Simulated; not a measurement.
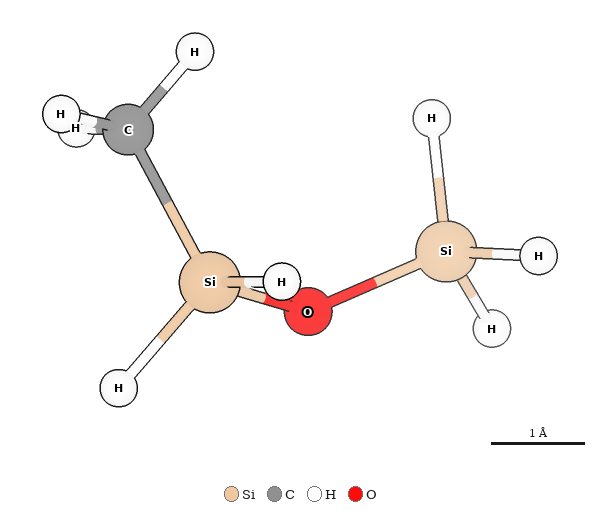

Fig. 1: The starting structure (ball-and-stick view, seen at a tilt).

**Molecular dynamics of CH₈OSi₂**

- system: CH₈OSi₂
- method: RKS PBE-D4/cc-pVDZ

One setting was made poor on purpose. It belongs to a series of runs on one base structure; here: dynamics from the start.

The input
```yaml
crystal:
  periodic: [false, false, false]
  atoms:
    - { symbol: Si, position_ang: [-0.121159, -0.008104, -0.007971] }
    - { symbol: C, position_ang: [0.003287, -0.040636, 1.873924] }
    - { symbol: H, position_ang: [-1.00449, 0.074907, 2.325101] }
    - { symbol: H, position_ang: [0.431337, -0.999875, 2.229883] }
    - { symbol: H, position_ang: [0.644566, 0.786337, 2.239835] }
    - { symbol: O, position_ang: [1.423101, -0.112745, -0.723615] }
    - { symbol: Si, position_ang: [2.557756, -1.362274, -0.890763] }
    - { symbol: H, position_ang: [1.924349, -2.581376, -1.522292] }
    - { symbol: H, position_ang: [3.661987, -0.84062, -1.771517] }
    - { symbol: H, position_ang: [3.126036, -1.755895, 0.454636] }
    - { symbol: H, position_ang: [-0.706859, 1.295939, -0.487737] }
    - { symbol: H, position_ang: [-0.97981, -1.157958, -0.490985] }
basis:
  gaussian: { orbitals: cc-pVDZ }
hamiltonian:
  xc: pbe
  dispersion: d4
md:
  timestep: 2.0
  n_steps: 40
  ensemble: nvt_nose_hoover
  temperature: 300.0
  initial_velocities: maxwell_boltzmann
  seed: 322831
```

Run as:
```bash
dft run input.yaml --threads 2 --pin off --max-ram 3072MiB --backend cpu --events-out ev --progress --plain --runs-dir out
```

What the program printed
```
Engine: dft, aarch64-unknown-linux-gnu
Functional definition: PBE
  parameter kappa = 0.804
  parameter beta = 0.06672455060314922
  exchange = pbe_x(kappa = kappa, mu = beta*pi^2/3)
  correlation = pbe_c(beta = beta)
1255 factors; their error is unknown
mean field evaluation 1: about -18948.6309 eV, gradient 7.0e1 eV
mean field evaluation 2: about -18912.3087 eV, gradient 1.4e2 eV
mean field evaluation 4: about -18958.8354 eV, gradient 1.0e1 eV
mean field evaluation 8: about -18959.0549 eV, gradient 1.3e-1 eV
mean field evaluation 16: about -18959.0550 eV, gradient 1.7e-5 eV
mean field -18959.05497309 eV, -696.7324193521 hartree, gradient 1.7e-5 eV, S^2 0.000000; 0 other end points of the search recorded, 0 dependent functions left out
the calculation of the forces begins
reference -18959.05501609 eV, -696.7324209322 hartree; 25, 25 occupied and 79, 79 virtual orbitals, 1255 factors
md step     0: t =     0.00 fs  T =   300.0 K  F+E_penalty+E_count = -18959.29296003 eV  E_kin = 0.387780 eV  conserved = -18958.90518003 eV  (26 SCF iters)
these checks for a lower state are left out or cut short: starts, cluster_reference, orbital_swaps, neighbouring_geometries, increment
1255 factors; their error is unknown
mean field -18958.93994551 eV, -696.7281921664 hartree, gradient 1.4e-5 eV, S^2 0.000000; 0 other end points of the search recorded, 0 dependent functions left out
[... from here on the field's lines of each further geometry are left out, up to the last ...]
md step     1: t =     2.00 fs  T =   229.1 K  F+E_penalty+E_count = -18959.17776909 eV  E_kin = 0.296197 eV  conserved = -18958.88157915 eV  (28 SCF iters, 5 dispersion substeps)
md step     2: t =     4.00 fs  T =   171.4 K  F+E_penalty+E_count = -18959.10117899 eV  E_kin = 0.221557 eV  conserved = -18958.87968082 eV  (28 SCF iters, 5 dispersion substeps)
md step     3: t =     6.00 fs  T =   150.1 K  F+E_penalty+E_count = -18959.09237038 eV  E_kin = 0.194009 eV  conserved = -18958.89853090 eV  (28 SCF iters, 5 dispersion substeps)
md step     4: t =     8.00 fs  T =    69.8 K  F+E_penalty+E_count = -18958.95936209 eV  E_kin = 0.090222 eV  conserved = -18958.86943942 eV  (28 SCF iters, 5 dispersion substeps)
md step     5: t =    10.00 fs  T =    78.8 K  F+E_penalty+E_count = -18958.99531403 eV  E_kin = 0.101807 eV  conserved = -18958.89395539 eV  (28 SCF iters, 5 dispersion substeps)
md step     6: t =    12.00 fs  T =    76.3 K  F+E_penalty+E_count = -18958.97983948 eV  E_kin = 0.098661 eV  conserved = -18958.88184091 eV  (28 SCF iters, 5 dispersion substeps)
md step     7: t =    14.00 fs  T =   105.1 K  F+E_penalty+E_count = -18959.01225681 eV  E_kin = 0.135852 eV  conserved = -18958.87739078 eV  (28 SCF iters, 5 dispersion substeps)
md step     8: t =    16.00 fs  T =   192.9 K  F+E_penalty+E_count = -18959.14785974 eV  E_kin = 0.249368 eV  conserved = -18958.90010793 eV  (28 SCF iters, 5 dispersion substeps)
md step     9: t =    18.00 fs  T =   181.7 K  F+E_penalty+E_count = -18959.11123689 eV  E_kin = 0.234867 eV  conserved = -18958.87885109 eV  (28 SCF iters, 5 dispersion substeps)
md step    10: t =    20.00 fs  T =   206.2 K  F+E_penalty+E_count = -18959.15069228 eV  E_kin = 0.266499 eV  conserved = -18958.88764986 eV  (27 SCF iters, 5 dispersion substeps)
md step    11: t =    22.00 fs  T =   230.0 K  F+E_penalty+E_count = -18959.18861907 eV  E_kin = 0.297247 eV  conserved = -18958.89600040 eV  (28 SCF iters, 5 dispersion substeps)
md step    12: t =    24.00 fs  T =   171.3 K  F+E_penalty+E_count = -18959.09286047 eV  E_kin = 0.221372 eV  conserved = -18958.87725088 eV  (28 SCF iters, 5 dispersion substeps)
md step    13: t =    26.00 fs  T =   167.4 K  F+E_penalty+E_count = -18959.09862239 eV  E_kin = 0.216398 eV  conserved = -18958.88902203 eV  (28 SCF iters, 5 dispersion substeps)
md step    14: t =    28.00 fs  T =   138.5 K  F+E_penalty+E_count = -18959.06032428 eV  E_kin = 0.178978 eV  conserved = -18958.88915209 eV  (28 SCF iters, 5 dispersion substeps)
md step    15: t =    30.00 fs  T =   113.6 K  F+E_penalty+E_count = -18959.01399462 eV  E_kin = 0.146875 eV  conserved = -18958.87583040 eV  (28 SCF iters, 5 dispersion substeps)
md step    16: t =    32.00 fs  T =   145.0 K  F+E_penalty+E_count = -18959.07498982 eV  E_kin = 0.187370 eV  conserved = -18958.89734814 eV  (28 SCF iters, 5 dispersion substeps)
md step    17: t =    34.00 fs  T =   111.5 K  F+E_penalty+E_count = -18959.00792292 eV  E_kin = 0.144078 eV  conserved = -18958.87465469 eV  (28 SCF iters, 5 dispersion substeps)
md step    18: t =    36.00 fs  T =   155.6 K  F+E_penalty+E_count = -18959.07217956 eV  E_kin = 0.201067 eV  conserved = -18958.88314205 eV  (27 SCF iters, 5 dispersion substeps)
md step    19: t =    38.00 fs  T =   206.4 K  F+E_penalty+E_count = -18959.15425138 eV  E_kin = 0.266853 eV  conserved = -18958.90117933 eV  (28 SCF iters, 5 dispersion substeps)
md step    20: t =    40.00 fs  T =   164.9 K  F+E_penalty+E_count = -18959.06781409 eV  E_kin = 0.213123 eV  conserved = -18958.87034033 eV  (28 SCF iters, 5 dispersion substeps)
md step    21: t =    42.00 fs  T =   183.9 K  F+E_penalty+E_count = -18959.11634199 eV  E_kin = 0.237740 eV  conserved = -18958.89609438 eV  (28 SCF iters, 5 dispersion substeps)
md step    22: t =    44.00 fs  T =   153.3 K  F+E_penalty+E_count = -18959.06094327 eV  E_kin = 0.198189 eV  conserved = -18958.88210711 eV  (28 SCF iters, 5 dispersion substeps)
md step    23: t =    46.00 fs  T =   135.7 K  F+E_penalty+E_count = -18959.03229165 eV  E_kin = 0.175468 eV  conserved = -18958.87785295 eV  (28 SCF iters, 5 dispersion substeps)
md step    24: t =    48.00 fs  T =   165.0 K  F+E_penalty+E_count = -18959.08659486 eV  E_kin = 0.213332 eV  conserved = -18958.89612918 eV  (28 SCF iters, 5 dispersion substeps)
md step    25: t =    50.00 fs  T =   137.1 K  F+E_penalty+E_count = -18959.02366520 eV  E_kin = 0.177271 eV  conserved = -18958.87118548 eV  (28 SCF iters, 5 dispersion substeps)
md step    26: t =    52.00 fs  T =   188.0 K  F+E_penalty+E_count = -18959.10911792 eV  E_kin = 0.242962 eV  conserved = -18958.89311745 eV  (28 SCF iters, 5 dispersion substeps)
md step    27: t =    54.00 fs  T =   202.0 K  F+E_penalty+E_count = -18959.12319826 eV  E_kin = 0.261087 eV  conserved = -18958.89176272 eV  (28 SCF iters, 5 dispersion substeps)
md step    28: t =    56.00 fs  T =   152.8 K  F+E_penalty+E_count = -18959.03854896 eV  E_kin = 0.197549 eV  conserved = -18958.87317051 eV  (28 SCF iters, 5 dispersion substeps)
md step    29: t =    58.00 fs  T =   183.3 K  F+E_penalty+E_count = -18959.09377726 eV  E_kin = 0.236888 eV  conserved = -18958.89153567 eV  (28 SCF iters, 5 dispersion substeps)
md step    30: t =    60.00 fs  T =   163.4 K  F+E_penalty+E_count = -18959.06082662 eV  E_kin = 0.211221 eV  conserved = -18958.88688328 eV  (28 SCF iters, 5 dispersion substeps)
md step    31: t =    62.00 fs  T =   130.3 K  F+E_penalty+E_count = -18959.00786897 eV  E_kin = 0.168469 eV  conserved = -18958.87898162 eV  (28 SCF iters, 5 dispersion substeps)
md step    32: t =    64.00 fs  T =   132.5 K  F+E_penalty+E_count = -18959.02113246 eV  E_kin = 0.171264 eV  conserved = -18958.89159047 eV  (28 SCF iters, 5 dispersion substeps)
md step    33: t =    66.00 fs  T =    99.1 K  F+E_penalty+E_count = -18958.95707200 eV  E_kin = 0.128146 eV  conserved = -18958.87260227 eV  (28 SCF iters, 5 dispersion substeps)
md step    34: t =    68.00 fs  T =   154.0 K  F+E_penalty+E_count = -18959.03821680 eV  E_kin = 0.199086 eV  conserved = -18958.88502899 eV  (28 SCF iters, 5 dispersion substeps)
md step    35: t =    70.00 fs  T =   193.4 K  F+E_penalty+E_count = -18959.09621180 eV  E_kin = 0.249979 eV  conserved = -18958.89526155 eV  (28 SCF iters, 5 dispersion substeps)
md step    36: t =    72.00 fs  T =   180.1 K  F+E_penalty+E_count = -18959.04770021 eV  E_kin = 0.232789 eV  conserved = -18958.86736922 eV  (28 SCF iters, 5 dispersion substeps)
md step    37: t =    74.00 fs  T =   247.8 K  F+E_penalty+E_count = -18959.16246420 eV  E_kin = 0.320294 eV  conserved = -18958.89862417 eV  (28 SCF iters, 5 dispersion substeps)
md step    38: t =    76.00 fs  T =   223.5 K  F+E_penalty+E_count = -18959.11003862 eV  E_kin = 0.288905 eV  conserved = -18958.88201969 eV  (27 SCF iters, 5 dispersion substeps)
md step    39: t =    78.00 fs  T =   189.9 K  F+E_penalty+E_count = -18959.05600879 eV  E_kin = 0.245504 eV  conserved = -18958.87531012 eV  (28 SCF iters, 5 dispersion substeps)
the calculation of the forces begins
reference -18958.84191328 eV, -696.7245895485 hartree; 25, 25 occupied and 79, 79 virtual orbitals, 1255 factors
1255 factors; their error is unknown
mean field -18958.84187124 eV, -696.7245880035 hartree, gradient 1.1e-5 eV, S^2 0.000000; 1 other end points of the search recorded, 0 dependent functions left out
the calculation of the forces begins
reference -18958.84191328 eV, -696.7245895485 hartree; 25, 25 occupied and 79, 79 virtual orbitals, 1255 factors
md step    40: t =    80.00 fs  T =   201.4 K  F+E_penalty+E_count = -18959.08704095 eV  E_kin = 0.260321 eV  conserved = -18958.89527761 eV  (27 SCF iters, 5 dispersion substeps)
```

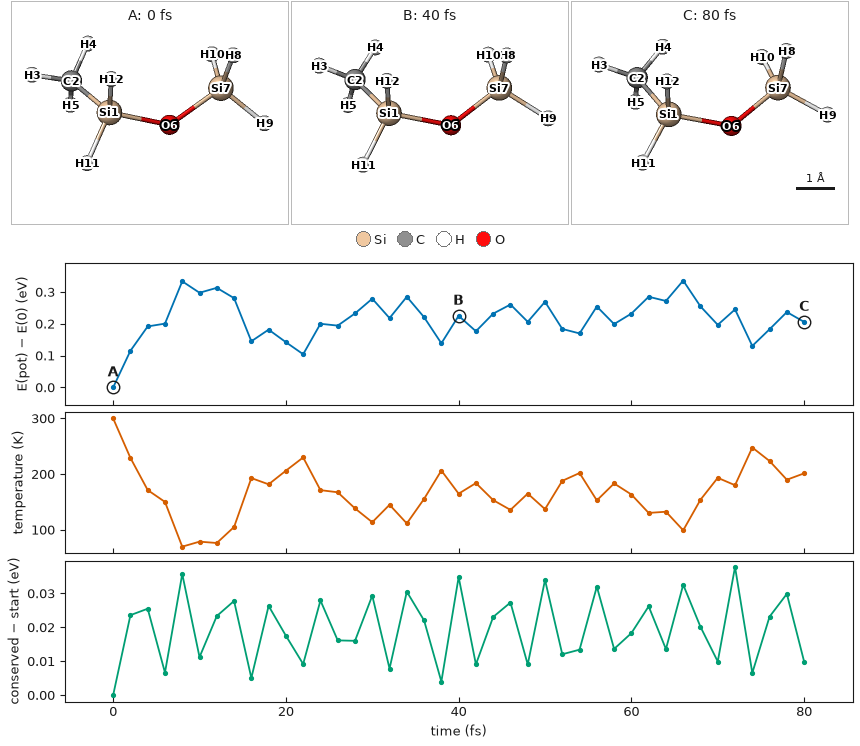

Fig. 2: Frames of the molecular dynamics (ball-and-stick, seen at a tilt) above the curves, on which the letters mark them. The trajectory kept here has 41 frames over 80 fs. The temperature starts at 300 K, ranges from 70 to 300 K and averages 171 K over the second half. The potential energy ends 0.206 eV above its first value. The conserved quantity stays within 0.038 eV. After an unweighted best fit of the last frame on the first, the root-mean-square displacement is 0.22 Å, and H4 has moved furthest (0.38 Å).

```
Total energy: -18959.08708299 eV, -696.7335993692 hartree
Atom 0 at    -0.128435     0.049140    -0.017037 Å, force     0.251669    -1.081904    -0.266826 eV/Å
Atom 1 at     0.107251    -0.174318     1.820909 Å, force     0.519236     0.512926     0.100532 eV/Å
Atom 2 at    -0.863032    -0.220865     2.361929 Å, force     0.253224    -0.080456     0.007572 eV/Å
Atom 3 at     0.735274    -1.064379     1.975807 Å, force    -0.192404    -0.485593     0.226554 eV/Å
Atom 4 at     0.740786     0.657509     2.201713 Å, force    -0.287554     0.089794     0.136450 eV/Å
Atom 5 at     1.359877    -0.143153    -0.868747 Å, force    -0.398126     0.835373     0.323865 eV/Å
Atom 6 at     2.547951    -1.330418    -0.788780 Å, force    -0.670721    -1.289893     0.129376 eV/Å
Atom 7 at     1.840090    -2.591524    -1.311050 Å, force     0.301698     0.060083     0.317431 eV/Å
Atom 8 at     3.627543    -1.108982    -1.792840 Å, force     0.324056     0.406413     0.070061 eV/Å
Atom 9 at     3.020496    -1.582101     0.664682 Å, force     0.012373     0.207518    -0.599260 eV/Å
Atom 10 at    -0.685411     1.374353    -0.307298 Å, force    -0.158819     0.663531    -0.317905 eV/Å
Atom 11 at    -1.078011    -1.049518    -0.469643 Å, force     0.045367     0.162209    -0.127851 eV/Å
Dipole moment:     0.016352     0.015267     0.270382 e Å
```

Trajectory as extended XYZ (Å, eV, eV/Å), 8 of the 41 frames kept, from step=0 to step=40
```
12
Properties=species:S:1:pos:R:3:forces:R:3 step=0 time_fs=0.0 energy=-18959.29296 temperature=300.0
Si   -0.1212   -0.0081   -0.0080   -0.0006  -0.0039   0.0017
C     0.0033   -0.0406    1.8739   -0.0019   0.0016   0.0016
H    -1.0045    0.0749    2.3251    0.0055  -0.0010  -0.0049
H     0.4313   -0.9999    2.2299   -0.0020   0.0044  -0.0027
H     0.6446    0.7863    2.2398   -0.0002  -0.0016   0.0010
O     1.4231   -0.1127   -0.7236    0.0042  -0.0109   0.0008
Si    2.5578   -1.3623   -0.8908   -0.0049   0.0074   0.0049
H     1.9243   -2.5814   -1.5223    0.0018   0.0037   0.0004
H     3.6620   -0.8406   -1.7715   -0.0030  -0.0021   0.0004
H     3.1260   -1.7559    0.4546   -0.0005   0.0019  -0.0041
H    -0.7069    1.2959   -0.4877    0.0019  -0.0022   0.0023
H    -0.9798   -1.1580   -0.4910   -0.0003   0.0026  -0.0015
12
Properties=species:S:1:pos:R:3:forces:R:3 step=6 time_fs=12.0 energy=-18958.97984 temperature=76.3
Si   -0.1211    0.0139   -0.0311   -0.1751  -0.1393   0.8188
C     0.0119   -0.0876    1.8980    0.5206   0.5457   0.5292
H    -0.9871    0.0101    2.4301    0.6016  -0.1696  -0.5370
H     0.5611   -1.0051    2.3211   -0.6318   0.8149  -0.6980
H     0.6189    0.8146    2.2208   -0.3065  -0.5381  -0.0146
O     1.4351   -0.1031   -0.7436   -1.0101  -0.0446  -0.0267
Si    2.5455   -1.3739   -0.8744    0.5929   0.8124  -0.8005
H     2.1610   -2.6531   -1.5403   -0.5076  -0.2611   0.0219
H     3.5502   -0.7626   -1.8440    0.1309  -0.2050   0.3953
H     3.0161   -1.6212    0.5003    0.4324  -0.2848   0.4790
H    -0.7584    1.3179   -0.5607    0.3290  -0.4749   0.3063
H    -1.0180   -1.1615   -0.3321    0.0238  -0.0556  -0.4735
12
Properties=species:S:1:pos:R:3:forces:R:3 step=11 time_fs=22.0 energy=-18959.18862 temperature=230.0
Si   -0.1228    0.0116   -0.0179   -0.2375  -0.0797   0.2372
C     0.0425   -0.0666    1.8919   -0.2576  -0.6715  -0.4833
H    -0.9923   -0.1316    2.3249    0.4379   0.1468  -0.0301
H     0.5526   -1.0576    2.1049   -0.1719   0.7983   0.1303
H     0.5994    0.8092    2.3079   -0.1440  -0.4263  -0.0747
O     1.3943   -0.1008   -0.7633    0.7279  -0.5830  -0.2210
Si    2.5514   -1.3706   -0.8698   -0.0030   0.3151   0.5208
H     1.9949   -2.6892   -1.4140    0.0253   0.3976  -0.0191
H     3.6932   -0.8125   -1.6827   -0.1347  -0.1277  -0.1512
H     3.1319   -1.6740    0.5169   -0.2049   0.0296  -0.2362
H    -0.6989    1.3141   -0.5051   -0.0530   0.0664   0.0612
H    -0.9706   -1.1341   -0.5688    0.0157   0.1344   0.2661
12
Properties=species:S:1:pos:R:3:forces:R:3 step=17 time_fs=34.0 energy=-18959.00792 temperature=111.5
Si   -0.1280    0.0122    0.0030    0.5931  -0.1940  -1.1645
C     0.0535   -0.0706    1.8234    0.4109  -1.2840   2.3890
H    -0.9710   -0.1978    2.3187    0.8590   0.1065  -0.4034
H     0.6589   -1.0301    2.0851   -0.8272   1.0374  -0.2453
H     0.5977    0.7565    2.3844   -0.4766  -0.4098  -0.8019
O     1.3877   -0.1311   -0.7974    0.1031   0.5273   0.3375
Si    2.5572   -1.3482   -0.8490   -0.5110  -0.9062   0.6054
H     1.7554   -2.5429   -1.3737    0.5040   0.0181  -0.0216
H     3.7347   -0.9790   -1.6846    0.0299   0.2058  -0.3117
H     3.1511   -1.7537    0.5274   -0.3262   0.2718  -0.3985
H    -0.6649    1.3273   -0.3668   -0.2789   0.6460  -0.3081
H    -0.9948   -1.0701   -0.6101   -0.0801  -0.0190   0.3233
12
Properties=species:S:1:pos:R:3:forces:R:3 step=23 time_fs=46.0 energy=-18959.03229 temperature=135.7
Si   -0.1204    0.0285   -0.0219   -0.0836  -0.6611   0.3878
C     0.0727   -0.1377    1.8476    0.1856   0.2662   0.6575
H    -0.9623   -0.2003    2.3372    1.0175   0.0706  -0.4164
H     0.7140   -1.0393    2.1833   -0.7161   1.2009  -0.3672
H     0.5473    0.8651    2.1144   -0.1950  -1.0067   0.3960
O     1.3896   -0.1252   -0.8091   -0.4688   0.4082   0.0738
Si    2.5482   -1.3476   -0.8250   -0.3429  -0.5741  -0.4072
H     1.9279   -2.5790   -1.4442   -0.0504  -0.1836   0.2255
H     3.5847   -0.9824   -1.8347    0.3955   0.2882   0.1541
H     3.0226   -1.6475    0.5759    0.1934   0.0420  -0.0721
H    -0.6616    1.3758   -0.3683   -0.0192   0.2012  -0.1243
H    -1.1270   -1.0461   -0.3596    0.0838  -0.0519  -0.5075
12
Properties=species:S:1:pos:R:3:forces:R:3 step=29 time_fs=58.0 energy=-18959.09378 temperature=183.3
Si   -0.1210    0.0276   -0.0372   -0.4443   0.5702   0.5268
C     0.1028   -0.1482    1.8638   -0.0906   0.4737   0.6255
H    -0.9077   -0.2198    2.3695    0.5656  -0.0697  -0.2949
H     0.7450   -0.9983    2.2218   -0.4323   0.0810  -0.4429
H     0.6083    0.7576    2.3190   -0.3512  -0.3389  -0.4872
O     1.3666   -0.0937   -0.8167    0.6198  -0.9353  -0.3987
Si    2.5306   -1.3687   -0.8223    0.3547   1.4242  -0.2543
H     2.1223   -2.7309   -1.2700   -0.3586  -0.1500  -0.2401
H     3.6329   -0.7649   -1.6776   -0.1519  -0.3531  -0.0332
H     3.0759   -1.4886    0.5459    0.1624  -0.1837   0.5923
H    -0.6170    1.4308   -0.4496    0.0661  -0.4987   0.3142
H    -1.0978   -1.0011   -0.5756    0.0603  -0.0198   0.0926
12
Properties=species:S:1:pos:R:3:forces:R:3 step=34 time_fs=68.0 energy=-18959.03822 temperature=154.0
Si   -0.1317    0.0292   -0.0264    0.3781   0.6169  -0.1729
C     0.1215   -0.1280    1.8622   -0.6407  -1.0151   0.4552
H    -0.8785   -0.3123    2.3880    0.7261   0.3945  -0.4830
H     0.6555   -1.1254    2.0091   -0.0340   0.9524   0.1291
H     0.6443    0.7410    2.3764   -0.2710  -0.7994  -0.5944
O     1.3764   -0.1161   -0.8447   -0.3720  -0.0802   0.1385
Si    2.5255   -1.3561   -0.8153    0.9229   0.2388   0.6262
H     2.0443   -2.7524   -1.2023   -0.0437   0.3551  -0.1528
H     3.6906   -0.8036   -1.6200   -0.2587  -0.3372  -0.1928
H     3.1165   -1.4781    0.5980   -0.2600  -0.0978  -0.2167
H    -0.6435    1.4167   -0.3662    0.0239  -0.1317   0.0106
H    -1.0084   -0.9826   -0.7343   -0.1708  -0.0964   0.4530
12
Properties=species:S:1:pos:R:3:forces:R:3 step=40 time_fs=80.0 energy=-18959.08704 temperature=201.4
Si   -0.1284    0.0491   -0.0170    0.2517  -1.0819  -0.2668
C     0.1073   -0.1743    1.8209    0.5192   0.5129   0.1005
H    -0.8630   -0.2209    2.3619    0.2532  -0.0805   0.0076
H     0.7353   -1.0644    1.9758   -0.1924  -0.4856   0.2266
H     0.7408    0.6575    2.2017   -0.2876   0.0898   0.1364
O     1.3599   -0.1432   -0.8687   -0.3981   0.8354   0.3239
Si    2.5480   -1.3304   -0.7888   -0.6707  -1.2899   0.1294
H     1.8401   -2.5915   -1.3110    0.3017   0.0601   0.3174
H     3.6275   -1.1090   -1.7928    0.3241   0.4064   0.0701
H     3.0205   -1.5821    0.6647    0.0124   0.2075  -0.5993
H    -0.6854    1.3744   -0.3073   -0.1588   0.6635  -0.3179
H    -1.0780   -1.0495   -0.4696    0.0454   0.1622  -0.1279
```

Key numbers

```json
{"quantity": "outcome", "value": "finished"}
{"quantity": "mean temperature over the second half", "value": "171 K"}
{"quantity": "trajectory", "value": "40 steps, 80 fs"}
{"quantity": "ensemble", "value": "nvt_nose_hoover"}
{"quantity": "temperature in the input", "value": "300.0 K"}
{"quantity": "time step", "value": "2.0 fs"}
{"quantity": "potential energy (last step)", "value": "−18959.0871 eV"}
{"quantity": "mean-field energy (last step)", "value": "−18958.8419 eV"}
{"quantity": "largest force (length of the vector) (last step)", "value": "1.460 eV/Å"}
{"quantity": "hardware", "value": "2 threads of Arm Neoverse V2, 24 GiB of memory available, shared host"}
{"quantity": "wall time", "value": "70 s (CPU time 2.3 min)"}
{"quantity": "peak memory", "value": "0.14 GiB"}
```

A deliberately poor setting: time step. So short a trajectory is not equilibrated. The mean temperature stays far from the 300 K of the thermostat over the second half: the run isn't equilibrated.
